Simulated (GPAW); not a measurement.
## Property calculation of AlPH6

The run: property calculation of AlPH6 (Al(PH3)H3). Method and program: PBE/dzp, RKS, scalar-relativistic datasets (GPAW 26.7.0).

The geometry comes from this level: GFN2-xTB.

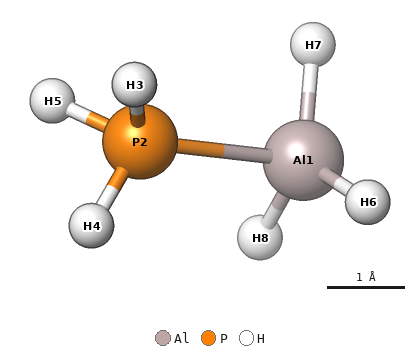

*The input geometry (ball-and-stick view, seen at a tilt; atoms are numbered from 1 in the order of the input). Sticks mark near contacts.*

## The input (sp.py)
```python
import numpy as np
from ase.io import read
from ase.units import Debye
from gpaw import GPAW

# Atomic positions
mol = read('molecule.xyz')
mol.center(vacuum=4.5)

# DFT calculator
dft = GPAW(mode='lcao', basis='dzp', h=0.18, xc='PBE', maxiter=150, txt='-')
mol.calc = dft

energy = mol.get_potential_energy()
print(f'Energy                  {energy:.5f} eV')
forces = mol.get_forces()
print('Forces (eV/Ang)')
for symbol, f in zip(mol.symbols, forces):
    print(f'{symbol:2} {f[0]:9.4f} {f[1]:9.4f} {f[2]:9.4f}')
dipole = mol.get_dipole_moment() / Debye
print(f'Dipole                  {np.linalg.norm(dipole):.3f} D')
homo, lumo = dft.get_homo_lumo()
print(f'HOMO = {homo:.3f} eV')
print(f'LUMO                    {lumo:.3f} eV')
print(f'Gap: {lumo - homo:.3f} eV')
```

## File molecule.xyz
```
8

Al    -0.004720     0.010610    -1.471770
P     -0.004240    -0.001220     1.038800
H      0.670990     0.952590     1.777140
H      0.509580    -1.071000     1.747700
H     -1.162200     0.080150     1.789520
H      1.557000    -0.010290    -1.624410
H     -0.766580     1.371240    -1.623740
H     -0.799830    -1.332080    -1.633240
```

Launch command:
```bash
python sp.py > sp.log
```

## What the program printed
```
__  _  _
 | _ |_)|_||  |
 |__||  | ||/\| - 26.7.0

units:  Angstrom and eV
cores:  1
OpenMP: False

Versions:
  Python: 3.12.14
  ASE:    3.29.0
  Numpy:  2.5.5
  Scipy:  1.18.1
  Libxc:  7.0.0

Input parameters:
  mode=LCAO(),
  basis={'default': 'dzp'},
  h=0.18,
  maxiter=150,
  xc=XC(name='PBE')
        .----------------------------.
       /|                            |
      / |                            |
     /  |                            |
    /   |                            |
   /    |                            |
  /     |                            |
 *      |                            |
 |      |            H               |
 |      |       H                    |
 |      |         PH                 |
 |      |                            |
 |      |        H                   |
 |      |         Al  H              |
 |      |       H                    |
 |      .----------------------------.
 |     /                            /
 |    /                            /
 |   /                            /
 |  /                            /
 | /                            /
 |/                            /
 *----------------------------*

Atoms  # Å, Bohr magnetons
|   | symbol |        x |        y |        z |    initial magnetic moments |
|---|--------|----------|----------|----------|-----------------------------|
| 0 |     Al | 5.657480 | 5.842690 | 4.661470 | ( 0.0000,  0.0000,  0.0000) |
| 1 |      P | 5.657960 | 5.830860 | 7.172040 | ( 0.0000,  0.0000,  0.0000) |
| 2 |      H | 6.333190 | 6.784670 | 7.910380 | ( 0.0000,  0.0000,  0.0000) |
| 3 |      H | 6.171780 | 4.761080 | 7.880940 | ( 0.0000,  0.0000,  0.0000) |
| 4 |      H | 4.500000 | 5.912230 | 7.922760 | ( 0.0000,  0.0000,  0.0000) |
| 5 |      H | 7.219200 | 5.821790 | 4.508830 | ( 0.0000,  0.0000,  0.0000) |
| 6 |      H | 4.895620 | 7.203320 | 4.509500 | ( 0.0000,  0.0000,  0.0000) |
| 7 |      H | 4.862370 | 4.500000 | 4.500000 | ( 0.0000,  0.0000,  0.0000) |

Unit cell  # Å
| periodic |         x |         y |         z |   lengths |    angles |
|----------|-----------|-----------|-----------|-----------|-----------|
|       no | 11.719200 |  0.000000 |  0.000000 | 11.719200 | 90.000000 |
|       no |  0.000000 | 11.703320 |  0.000000 | 11.703320 | 90.000000 |
|       no |  0.000000 |  0.000000 | 12.422760 | 12.422760 | 90.000000 |

Number of symmetries: 1
Symmetry operations  # r_c * U_cc + t_c -> r_c
|   | kind |            matrix            |
|---|------|------------------------------|
| 0 |  E   |  1, 0, 0,  0, 1, 0,  0, 0, 1 |

BZ-sampling:
  Number of BZ points: 1
  Number of IBZ points: 1

  Monkhorst-Pack size: [1, 1, 1]
  Monkhorst-Pack shift: [0, 0, 0]

K-points  # in reciprocal-cell coordinates
|   |                                coordinates |     weight |
|---|--------------------------------------------|------------|
| 0 | (  0.00000000,   0.00000000,   0.00000000) | 1.00000000 |

basis functions: 56
Spin-components: 1 (collinear spins)
Bands:           13
Projectors:      28
Spin-degeneracy: 2
Datatype:        <class 'float'>

  Storage: CPU
  Wave functions: 5_824 bytes (5_824 per core)

Parallelization:
  kpt:    1
  domain: 1
  band:   1

Density:
  Valence electrons: 14.0
  Components: 1
  Grid points: [64 64 68]
  Charge: 0.0  # |e|

Potential:
  Grid points: [64 64 68]

species:
  Al:
    name:    Aluminium
    Z:       13.0
    valence: 3
    core:    10
    charge:  0.0  # [|e|]
    file:    Al.PBE.gz
    compensation charges:
      type: gauss
      rc: 0.34  # [Å]
      lmax: 2
    cutoffs:
      filter: 1.91  # [Å]
      core: 2.36  # [Å]
    projectors
    | kind |    occ | energy [eV] | rcut [Å] |
    |------|--------|-------------|----------|
    |   3s |  2.000 |      -7.753 |    1.085 |
    |   3p |  1.000 |      -2.712 |    1.085 |
    |    s |        |      19.459 |    1.085 |
    |    p |        |      24.499 |    1.085 |
    |    d |        |       0.000 |    1.085 |

    LCAO basis set for Al:
      Name: dzp
      File: Al.dzp.basis.gz
      Number of radial functions: 5
      Number of spherical harmonics: 13
        l=0, rc=7.8750 Bohr: 3s-sz confined orbital
        l=1, rc=10.4219 Bohr: 3p-sz confined orbital
        l=0, rc=4.6094 Bohr: 3s-dz split-valence wave
        l=1, rc=6.2812 Bohr: 3p-dz split-valence wave
        l=2, rc=10.4219 Bohr: d-type Gaussian polarization
      Number of RI-basis functions 0

  P:
    name:    Phosphorus
    Z:       15.0
    valence: 5
    core:    10
    charge:  0.0  # [|e|]
    file:    P.PBE.gz
    compensation charges:
      type: gauss
      rc: 0.30  # [Å]
      lmax: 2
    cutoffs:
      filter: 1.69  # [Å]
      core: 1.81  # [Å]
    projectors
    | kind |    occ | energy [eV] | rcut [Å] |
    |------|--------|-------------|----------|
    |   3s |  2.000 |     -13.968 |    0.953 |
    |   3p |  3.000 |      -5.506 |    0.953 |
    |    s |        |      13.244 |    0.953 |
    |    p |        |      21.705 |    0.953 |
    |    d |        |       0.000 |    0.953 |

    LCAO basis set for P:
      Name: dzp
      File: P.dzp.basis.gz
      Number of radial functions: 5
      Number of spherical harmonics: 13
        l=0, rc=6.0938 Bohr: 3s-sz confined orbital
        l=1, rc=7.7031 Bohr: 3p-sz confined orbital
        l=0, rc=3.4375 Bohr: 3s-dz split-valence wave
        l=1, rc=4.4688 Bohr: 3p-dz split-valence wave
        l=2, rc=7.7031 Bohr: d-type Gaussian polarization
      Number of RI-basis functions 0

  H:
    name:    Hydrogen
    Z:       1.0
    valence: 1
    core:    0
    charge:  0.0  # [|e|]
    file:    H.PBE.gz
    compensation charges:
      type: gauss
      rc: 0.15  # [Å]
      lmax: 2
    cutoffs:
      filter: 0.85  # [Å]
      core: 0.53  # [Å]
    projectors
    | kind |    occ | energy [eV] | rcut [Å] |
    |------|--------|-------------|----------|
    |   1s |  1.000 |      -6.494 |    0.476 |
    |    s |        |      20.717 |    0.476 |
    |    p |        |       0.000 |    0.476 |

    LCAO basis set for H:
      Name: dzp
      File: H.dzp.basis.gz
      Number of radial functions: 3
      Number of spherical harmonics: 5
        l=0, rc=6.4219 Bohr: 1s-sz confined orbital
        l=0, rc=3.6094 Bohr: 1s-dz split-valence wave
        l=1, rc=6.4219 Bohr: p-type Gaussian polarization
      Number of RI-basis functions 0

Reference energy: -15981.277897  # eV

eigensolver:
  <gpaw.new.lcao.eigensolver.LCAOEigensolver object at 0x7f3795ab0d70>
density mixing:
  MSR1-Mixer
  Pratt-step length: 0.05
  Maximum mixing coefficient: 0.75
  Old densities: 10
  SVD Regularization: 0.005
  Good broyden scale: 1.0
  Trust region scale: 1.0
  Backstep threshold: 4.0
  History deletion threshold: 6.0
  Fourier metric: weight=20.0, sigma=0.015

occupation numbers:
  # Zero width

FastPoissonSolver using
    Stencil: 6*3+1=19 point O(h^6) finite-difference Laplacian
    FFT axes: []
    FST axes: [np.int64(0), np.int64(1), np.int64(2)]

xc functional:
  name: PBE with 2 nearest neighbor stencil
interpolation: tri-quintic # 5. degree polynomial

        .----------------------------.
       /|                            |
      / |                            |
     /  |                            |
    /   |                            |
   /    |                            |
  /     |                            |
 *      |                            |
 |      |            H               |
 |      |       H                    |
 |      |         PH                 |
 |      |                            |
 |      |        H                   |
 |      |         Al  H              |
 |      |       H                    |
 |      .----------------------------.
 |     /                            /
 |    /                            /
 |   /                            /
 |  /                            /
 | /                            /
 |/                            /
 *----------------------------*

Atoms  # Å, Bohr magnetons
|   | symbol |        x |        y |        z |    initial magnetic moments |
|---|--------|----------|----------|----------|-----------------------------|
| 0 |     Al | 5.657480 | 5.842690 | 4.661470 | ( 0.0000,  0.0000,  0.0000) |
| 1 |      P | 5.657960 | 5.830860 | 7.172040 | ( 0.0000,  0.0000,  0.0000) |
| 2 |      H | 6.333190 | 6.784670 | 7.910380 | ( 0.0000,  0.0000,  0.0000) |
| 3 |      H | 6.171780 | 4.761080 | 7.880940 | ( 0.0000,  0.0000,  0.0000) |
| 4 |      H | 4.500000 | 5.912230 | 7.922760 | ( 0.0000,  0.0000,  0.0000) |
| 5 |      H | 7.219200 | 5.821790 | 4.508830 | ( 0.0000,  0.0000,  0.0000) |
| 6 |      H | 4.895620 | 7.203320 | 4.509500 | ( 0.0000,  0.0000,  0.0000) |
| 7 |      H | 4.862370 | 4.500000 | 4.500000 | ( 0.0000,  0.0000,  0.0000) |

Unit cell  # Å
| periodic |         x |         y |         z |   lengths |    angles |
|----------|-----------|-----------|-----------|-----------|-----------|
|       no | 11.719200 |  0.000000 |  0.000000 | 11.719200 | 90.000000 |
|       no |  0.000000 | 11.703320 |  0.000000 | 11.703320 | 90.000000 |
|       no |  0.000000 |  0.000000 | 12.422760 | 12.422760 | 90.000000 |

Number of symmetries: 1
Symmetry operations  # r_c * U_cc + t_c -> r_c
|   | kind |            matrix            |
|---|------|------------------------------|
| 0 |  E   |  1, 0, 0,  0, 1, 0,  0, 0, 1 |

BZ-sampling:
  Number of BZ points: 1
  Number of IBZ points: 1

  Monkhorst-Pack size: [1, 1, 1]
  Monkhorst-Pack shift: [0, 0, 0]

K-points  # in reciprocal-cell coordinates
|   |                                coordinates |     weight |
|---|--------------------------------------------|------------|
| 0 | (  0.00000000,   0.00000000,   0.00000000) | 1.00000000 |

basis functions: 56
Spin-components: 1 (collinear spins)
Bands:           13
Projectors:      28
Spin-degeneracy: 2
Datatype:        <class 'float'>

  Storage: CPU
  Wave functions: 5_824 bytes (5_824 per core)

Parallelization:
  kpt:    1
  domain: 1
  band:   1

Density:
  Valence electrons: 14.0
  Components: 1
  Grid points: [64 64 68]
  Charge: 0.0  # |e|

Potential:
  Grid points: [64 64 68]

species:
  Al:
    name:    Aluminium
    Z:       13.0
    valence: 3
    core:    10
    charge:  0.0  # [|e|]
    file:    Al.PBE.gz
    compensation charges:
      type: gauss
      rc: 0.34  # [Å]
      lmax: 2
    cutoffs:
      filter: 1.91  # [Å]
      core: 2.36  # [Å]
    projectors
    | kind |    occ | energy [eV] | rcut [Å] |
    |------|--------|-------------|----------|
    |   3s |  2.000 |      -7.753 |    1.085 |
    |   3p |  1.000 |      -2.712 |    1.085 |
    |    s |        |      19.459 |    1.085 |
    |    p |        |      24.499 |    1.085 |
    |    d |        |       0.000 |    1.085 |

    LCAO basis set for Al:
      Name: dzp
      File: Al.dzp.basis.gz
      Number of radial functions: 5
      Number of spherical harmonics: 13
        l=0, rc=7.8750 Bohr: 3s-sz confined orbital
        l=1, rc=10.4219 Bohr: 3p-sz confined orbital
        l=0, rc=4.6094 Bohr: 3s-dz split-valence wave
        l=1, rc=6.2812 Bohr: 3p-dz split-valence wave
        l=2, rc=10.4219 Bohr: d-type Gaussian polarization
      Number of RI-basis functions 0

  P:
    name:    Phosphorus
    Z:       15.0
    valence: 5
    core:    10
    charge:  0.0  # [|e|]
    file:    P.PBE.gz
    compensation charges:
      type: gauss
      rc: 0.30  # [Å]
      lmax: 2
    cutoffs:
      filter: 1.69  # [Å]
      core: 1.81  # [Å]
    projectors
    | kind |    occ | energy [eV] | rcut [Å] |
    |------|--------|-------------|----------|
    |   3s |  2.000 |     -13.968 |    0.953 |
    |   3p |  3.000 |      -5.506 |    0.953 |
    |    s |        |      13.244 |    0.953 |
    |    p |        |      21.705 |    0.953 |
    |    d |        |       0.000 |    0.953 |

    LCAO basis set for P:
      Name: dzp
      File: P.dzp.basis.gz
      Number of radial functions: 5
      Number of spherical harmonics: 13
        l=0, rc=6.0938 Bohr: 3s-sz confined orbital
        l=1, rc=7.7031 Bohr: 3p-sz confined orbital
        l=0, rc=3.4375 Bohr: 3s-dz split-valence wave
        l=1, rc=4.4688 Bohr: 3p-dz split-valence wave
        l=2, rc=7.7031 Bohr: d-type Gaussian polarization
      Number of RI-basis functions 0

  H:
    name:    Hydrogen
    Z:       1.0
    valence: 1
    core:    0
    charge:  0.0  # [|e|]
    file:    H.PBE.gz
    compensation charges:
      type: gauss
      rc: 0.15  # [Å]
      lmax: 2
    cutoffs:
      filter: 0.85  # [Å]
      core: 0.53  # [Å]
    projectors
    | kind |    occ | energy [eV] | rcut [Å] |
    |------|--------|-------------|----------|
    |   1s |  1.000 |      -6.494 |    0.476 |
    |    s |        |      20.717 |    0.476 |
    |    p |        |       0.000 |    0.476 |

    LCAO basis set for H:
      Name: dzp
      File: H.dzp.basis.gz
      Number of radial functions: 3
      Number of spherical harmonics: 5
        l=0, rc=6.4219 Bohr: 1s-sz confined orbital
        l=0, rc=3.6094 Bohr: 1s-dz split-valence wave
        l=1, rc=6.4219 Bohr: p-type Gaussian polarization
      Number of RI-basis functions 0

Reference energy: -15981.277897  # eV

eigensolver:
  <gpaw.new.lcao.eigensolver.LCAOEigensolver object at 0x7f3793958ad0>
density mixing:
  MSR1-Mixer
  Pratt-step length: 0.05
  Maximum mixing coefficient: 0.75
  Old densities: 10
  SVD Regularization: 0.005
  Good broyden scale: 1.0
  Trust region scale: 1.0
  Backstep threshold: 4.0
  History deletion threshold: 6.0
  Fourier metric: weight=20.0, sigma=0.015

occupation numbers:
  # Zero width

FastPoissonSolver using
    Stencil: 6*3+1=19 point O(h^6) finite-difference Laplacian
    FFT axes: []
    FST axes: [np.int64(0), np.int64(1), np.int64(2)]

xc functional:
  name: PBE with 2 nearest neighbor stencil
interpolation: tri-quintic # 5. degree polynomial

Initialization done in: 21.268 s

convergence criteria:
- Maximum [total energy] change in last 3 cyles: 0.0005 eV / valence electron
- Maximum integral of absolute [dens]ity change: 0.0001 electrons / valence electron
- Maximum integral of absolute [eigenst]ate change: 4e-08 eV^2 / valence electron
maximum number of iterations: 150

SCF iterations
|iter     |     time |      energy | eigst |  dens |
|---------|----------|-------------|-------|-------|
|iter:   1| 00:00:22 |  -29.633041 |      c|       |
|iter:   2| 00:00:25 |  -29.385525 |      c| -0.56 |
|iter:   3| 00:00:27 |  -27.841870 |      c| -0.59 |
|iter:   4| 00:00:30 |  -27.814276 |      c| -1.27 |
|iter:   5| 00:00:32 |  -27.814409 |      c| -1.82 |
|iter:   6| 00:00:34 |  -27.814473c|      c| -2.42 |
|iter:   7| 00:00:37 |  -27.814475c|      c| -3.10 |
|iter:   8| 00:00:40 |  -27.814475c|      c| -3.91 |
|iter:   9| 00:00:42 |  -27.814475c|      c| -4.59c|

Converged in 9 steps
SCF loop duration: 20.397 s (2.266 s/step)
Energy contributions relative to reference atoms: (reference = -15981.277897)

Energy contributions:
  Kinetic:          33.255918
  Coulomb:         -34.685455
  Zero:             -0.087835
  External:          0.000000
  Xc:              -26.297102
  Entropy:           0.000000
  Spinorbit:         0.000000
  ----------------------------
  Free energy:     -27.814475
  Extrapolated:    -27.814475

dipole moment: (0.000421, -0.003715, 0.828649)  # |e|*Ang

Fermi level: -3.632
Eigenvalues  # (at kpt = [0.000, 0.000, 0.000])
| band index |      eig [eV] | occ [0-2] |
|------------|---------------|-----------|
|          0 |       -17.508 |     2.000 |
|          1 |       -10.654 |     2.000 |
|          2 |       -10.652 |     2.000 |
|          3 |       -10.424 |     2.000 |
|          4 |        -7.699 |     2.000 |
|          5 |        -6.620 |     2.000 |
|          6 |        -6.616 |     2.000 |
|          7 |        -0.647 |     0.000 |
|          8 |        -0.639 |     0.000 |
|          9 |        -0.411 |     0.000 |
|         10 |         1.362 |     0.000 |
|         11 |         1.827 |     0.000 |
|         12 |         2.010 |     0.000 |

Gap: 5.969 eV
Transition (v -> c):
  (s=0, k=0, n=6, [0.00, 0.00, 0.00]) -> (s=0, k=0, n=7, [0.00, 0.00, 0.00])
No difference between direct/indirect transitions
vacuum-level: 0.000  # V
Energy                  -27.81447 eV

Forces  # eV/Ang
|        x |        y |        z |
|----------|----------|----------|
|  0.00477 | -0.01266 |  0.10919 |  # Al   0
| -0.00564 |  0.00478 | -1.30571 |  # P    1
|  0.68606 |  0.98281 |  0.50116 |  # H    2
|  0.52009 | -1.07844 |  0.48478 |  # H    3
| -1.18315 |  0.08519 |  0.50824 |  # H    4
|  0.49187 | -0.00552 | -0.08966 |  # H    5
| -0.25572 |  0.45274 | -0.10744 |  # H    6
| -0.25526 | -0.42833 | -0.09483 |  # H    7

Force computation time: 0.969  # s
Forces (eV/Ang)
Al    0.0048   -0.0127    0.1092
P    -0.0056    0.0048   -1.3057
H     0.6861    0.9828    0.5012
H     0.5201   -1.0784    0.4848
H    -1.1832    0.0852    0.5082
H     0.4919   -0.0055   -0.0897
H    -0.2557    0.4527   -0.1074
H    -0.2553   -0.4283   -0.0948
Dipole                  3.980 D
HOMO = -6.616 eV
LUMO                    -0.647 eV
Gap: 5.969 eV
```

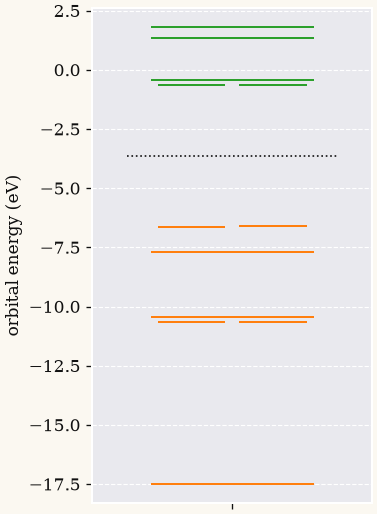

*Orbital energies near the frontier; the dotted line parts filled from empty levels, and levels within 0.02 eV of each other stand side by side.*

Highest filled −6.62 eV, lowest empty −0.65 eV, 5.97 eV apart.

## Summary

```csv
quantity,value
outcome,converged
energy relative to the program's reference atoms,−27.8145 eV
basis functions,56
largest force,1.306 eV/Å
HOMO,−6.62 eV
LUMO,−0.65 eV
dipole moment,3.98 D
hardware,"1 thread of Intel Xeon @ 2.50GHz (Skylake/Cascade Lake), 189 GiB of memory available, shared host"
wall time,45 s
peak memory,0.69 GiB
```
